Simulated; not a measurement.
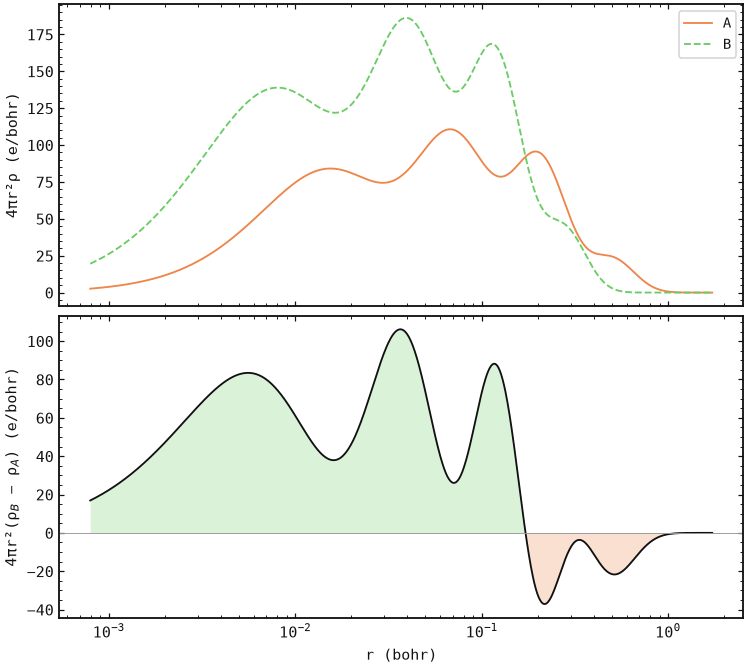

Two nuclei with the same 36 electrons, [Kr], were computed: Am⁵⁹⁺; Eu²⁷⁺. The calculation used the in-house radial solver at this level: scalar-relativistic Kohn-Sham, r2SCAN, spin-polarised, spherical densities, finite nucleus.

The plot shows both radial densities and the radial density of run B less that of run A; on the logarithmic r axis, areas aren't charges.

**Assign A and B and describe the change of the density.**

A is Eu²⁷⁺; B is Am⁵⁹⁺. B holds 10 electrons more than A where the difference is positive (most at r = 0.037 bohr) and 10 electrons fewer where it is negative (most at r = 0.22 bohr), with no net change. The larger nuclear charge draws every shell in.

Run times: of two timed runs behind this, the shorter took 0.16 s of wall time and the longer 0.18 s, on one thread (processor not recorded).
